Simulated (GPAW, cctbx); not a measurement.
# Bonding in (BaO)2(AgCl)2 as X-rays see it

Question: by how much does bonding change the X-ray structure factors of (BaO)2(AgCl)2, how firmly does DFT give the change, and what does a routine refinement make of it?

The cell is a (BaO)2(AgCl)2 superlattice along [001] of the rock-salt type, started at the mean lattice constant and relaxed freely, with no substrate. All numbers below are calculated.

## 1. Find the equilibrium geometry

The density hangs on the geometry, so cell and atoms are relaxed first, with the symmetry held. The cutoff is set higher than for the density because stress converges slowly with plane waves.

Settings: GPAW 26.7.0, PBE, 900 eV, 6×6×2 k-points (along the axes of the calculation cell), Fermi–Dirac width 0.05 eV, BFGS to 0.03 eV/Å.

```text
cell
1.0
     3.966869042    0.000000000    0.000000000
     0.000000000    3.966869042    0.000000000
     0.000000000    0.000000000   11.220000000
Ba O Ag Cl
2 2 2 2
Direct
0.500000000 0.000000000 0.875000000
0.000000000 0.500000000 0.125000000
0.000000000 0.500000000 0.875000000
0.500000000 0.000000000 0.125000000
0.500000000 0.000000000 0.375000000
0.000000000 0.500000000 0.625000000
0.000000000 0.500000000 0.375000000
0.500000000 0.000000000 0.625000000
```

```console
$ OMP_NUM_THREADS=1 mpirun -n 4 gpaw python run.py > gpaw.log
```

```text
BFGS:    0      -34.542497        1.612873
BFGS:    1      -34.653333        1.318575
BFGS:    2      -34.910477        0.571068
BFGS:    3      -34.957342        0.540260
...
BFGS:   16      -35.302177        0.044973
BFGS:   17      -35.302628        0.034880
BFGS:   18      -35.303035        0.017858
cell  3.9353 3.9353 11.2469  90.00 90.00 90.00
volume 174.176 A^3, largest force 0.013 eV/A, largest stress 0.13 GPa
```

After 18 steps the volume has changed by -1.3 % and the energy by -0.761 eV; the largest stress left is 0.13 GPa. It took 15 min on 4 cores of Arm Neoverse V2 (shared host), peak memory 2.2 GiB.

Relaxed structure: P4/nmm (no. 129, origin choice 1), a = 3.9353 Å, b = 3.9353 Å, c = 11.2469 Å, α = 90.00°, β = 90.00°, γ = 90.00°.

```csv
atom,mult.,x,y,z
Ba1,2,1/2,0,0.8741
Ag1,2,1/2,0,0.3295
Cl1,2,0,1/2,0.3953
O1,2,0,1/2,0.8829
```

## 2. Density and charge transfer

X-rays see the whole electron density, so the PAW density is rebuilt with its core regions. Subtracting spherical free atoms from the same code cancels the cores and leaves the deformation density Δρ, the part due to bonding.

Settings: PBE, 550 eV, 7×7×3 k-points (along the axes of the calculation cell), Fermi–Dirac width 0.05 eV; primitive cell of 8 atoms.

```console
$ OMP_NUM_THREADS=1 mpirun -n 4 gpaw python run.py > gpaw.log
```

```text
|iter:   1|       0s |  -41.056741 | +0.02 |       |
|iter:   2|       2s |  -39.158616 | -1.26 | -1.16 |
|iter:   3|       4s |  -35.316180 | -0.53 | -1.22 |
...
|iter:   9|      17s |  -34.897366c| -5.98 | -3.55 |
|iter:  10|      19s |  -34.897369c| -6.90 | -4.06c|
|iter:  11|      21s |  -34.897369c| -7.88c| -4.72c|
```

```text
grid (48, 48, 126)  electrons 256.000  moved by bonding 1.725 e
deformation density beyond 0.5 A of the nuclei: max 0.182, min -0.091 e/A^3
atom        x       y       z   Voronoi charge  moment
Ba1    0.5000  0.0000  0.8741      0.225       0.00
Ba2    0.0000  0.5000  0.1259      0.225       0.00
Ag3    0.5000  0.0000  0.3295      0.355       0.00
Ag4    0.0000  0.5000  0.6705      0.355       0.00
Cl5    0.0000  0.5000  0.3953     -0.187       0.00
Cl6    0.5000  0.0000  0.6047     -0.187       0.00
O 7    0.0000  0.5000  0.8829     -0.393       0.00
O 8    0.5000  0.0000  0.1171     -0.393       0.00
mean inner potential of superposed free atoms 17.914 V
total magnetic moment 0.000 muB
```

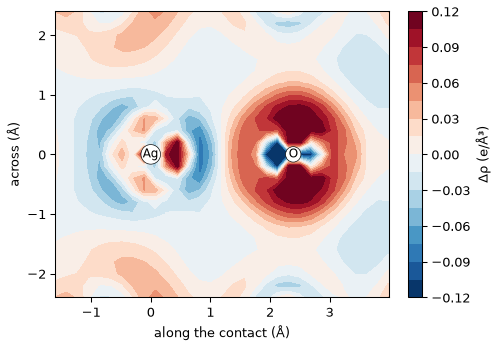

Deformation density in a plane through the shortest contact of the Ag atom at the origin; red gains electrons, blue loses them.

O gains most (-0.39 e) and Ag loses most (+0.35 e); O is the most electronegative element, but the order of the others doesn't follow electronegativity. Such charges fall far short of formal ones, since overlapping free atoms already put density on their neighbours. Along the shortest contact from the Ag atom at the map's origin, Ag–O at 2.39 Å, Δρ is 0.00 e/Å³ at the midpoint; the highest value on the line, +0.23, lies at the edge of the range, 0.5 Å from Ag, and is an atomic rather than a bond feature: little piles up between the atoms. At the midpoints of other shortest contacts it is +0.01 (Ba–O, 2.73 Å), +0.01 (Ag–Cl, 2.88 Å) and +0.02 (Ba–Cl, 3.03 Å) e/Å³. Point values carry grid noise of about 0.01 e/Å³. The run needed 11 iterations, 29 s.

## 3. From the density to structure factors

The Fourier components of Δρ, added to those of the free atoms, give the static X-ray structure factors; the Mott–Bethe relation turns them into the Fourier components V of the potential that fast electrons feel.

```text
static structure factors of the conventional cell: F in electrons, V (Mott-Bethe) in volts
   h  k  l      d  |F| table  |F| free   |F| DFT   change   |V| free  |V| DFT  change %
   0  0  1 11.2469    17.817    17.886    18.174    0.287     2.580    1.624    -37.1
   0  0  2  5.6235    40.106    40.117    39.977   -0.140     1.603    1.720      7.2
   0  0  3  3.7490    16.724    16.658    16.003   -0.656     0.128    0.370    190.1
   1  0  1  3.7145     3.882     4.039     3.958   -0.081     1.149    1.178      2.6
   1  0  2  3.2242   125.041   125.034   123.959   -1.075     4.700    4.994      6.3
   0  0  4  2.8117   158.675   158.571   159.571    1.000     7.848    7.640     -2.7
   1  1  0  2.7827   207.761   207.579   208.531    0.951     9.867    9.673     -2.0
   1  0  3  2.7144    82.480    82.566    82.153   -0.413     3.957    4.037      2.0
   1  1  1  2.7012    15.642    15.638    16.153    0.515     0.580    0.482    -17.0
   1  1  2  2.4940    35.171    35.090    35.025   -0.065     1.138    1.149      0.9
   1  0  4  2.2878    82.727    82.603    82.723    0.121     3.487    3.470     -0.5
   0  0  5  2.2494    89.991    89.843    90.537    0.694     3.134    3.042     -2.9
   1  1  3  2.2344    13.956    13.833    13.685   -0.148     0.416    0.436      4.7
   1  1  4  1.9778   139.358   139.364   139.453    0.089     5.861    5.851     -0.2
```

The largest X-ray change is -1.07 e on 102, 0.9 % of |F|. For electrons V goes as (Z − F)/g², so a change of F counts against Z − F, which is small at low angle and wherever the atoms' terms cancel: |V| of 003 moves by +190.1 % (0.13 to 0.37 V) against -3.9 % in |F|. The last three rows still change by up to 0.69 e; the table stops while the angles are still low. The tabulated Hartree–Fock atoms differ from the free DFT atoms by up to 0.18 e, so the choice of reference atom matters too.

## 4. The functional ladder

The same geometry is run with other functionals, to see whether the bonding signal is larger than the spread between approximations. Free atoms are LDA for LDA and PBE otherwise. Any other changed setting is in the row's label.

```
   run  ΔF 102 (e)  ΔF 004 (e)  ΔF 110 (e)  q(O) (e)  moved (e)  time
   PBE      -1.075      +1.000      +0.951    -0.393      1.725  29 s
   LDA      -1.015      +0.903      +0.833    -0.379      1.620  28 s
revPBE      -1.090      +1.056      +1.022    -0.396      1.823  30 s
```

At the base's settings ΔF(102) spans -1.090 to -1.015 e, a spread of 7 % of the PBE value; over the three listed reflections the spread is at most 20 %, so sign and size hold across the functionals. Times are from shared hosts.

## 5. Refining ordinary atoms against data with bonding

Routine crystallography fits spherical atoms. To see the bias, intensities are simulated from tabulated atoms plus the DFT change ΔF, so that bonding alone can misfit (5732 reflections of the full sphere, merged to the counts below, to 0.5 Å, 1 % proportional noise plus counting noise, assumed isotropic U as listed, Δρ smeared by the mean U) and refined with cctbx over different ranges.

```
                    range  data      R1  GooF  U Ba1 (true 0.0024)  U Ag1 (true 0.0026)  U Cl1 (true 0.0037)  U O1 (true 0.0045)  largest shift (Å)  Δρ max, min (e/Å³)
                 all data   491  0.0037  1.06               0.0024               0.0026               0.0036              0.0045             0.0007         0.31, -0.38
 low resolution, d > 0.84   125  0.0039  1.25               0.0024               0.0026               0.0035              0.0049             0.0026         0.15, -0.18
     high order, d < 0.75   326  0.0037  0.98               0.0024               0.0026               0.0036              0.0044             0.0004         0.25, -0.27
occupancies free, d > 0.7   198  0.0033  1.10               0.0024               0.0026               0.0037              0.0056             0.0027         0.18, -0.22
```

With all data GooF is 1.06, so at this noise the bonding hardly shows; the top residual peak, near noise level, lies 0.48 Å from O and 2.25 Å from Ba. No U is off by more than 3 s.u. at low resolution. With Ba1 held at 1 and the scale free, the other occupancies refine to Ag1 1.002(0.001), Cl1 1.001(0.003) and O1 1.025(0.007), on sites that are all full: they absorb part of the misfit, and only ratios to the fixed site mean anything.

## 6. Answer

Bonding moves 1.73 e in the primitive cell of (BaO)2(AgCl)2 and changes the structure factors of the conventional cell in the table above by at most 1.07 e (102, 0.9 %), and among reflections above 2 % of the strongest by up to 3.9 % (003). The shortest bond, Ag–O, has Δρ = 0.00 e/Å³ at its midpoint. At the base's settings ΔF(102) spans -1.090 to -1.015 e, a spread of 7 % of the PBE value; over the three listed reflections the spread is at most 20 %, so sign and size hold across the functionals. With all data GooF is 1.06, so at this noise the bonding hardly shows. Limits: static density, frozen cores, no spin–orbit coupling.

[Outputs are excerpts: Python notices, other lines and further rows are left out; steps that failed or that the build refused (PBEsol, TPSS) are not shown.]

[Logs are printed without paths, hosts, clocks, repeated set-up lines and the standing remarks that a program may print on its own settings, such as how far it seeks lower states.]
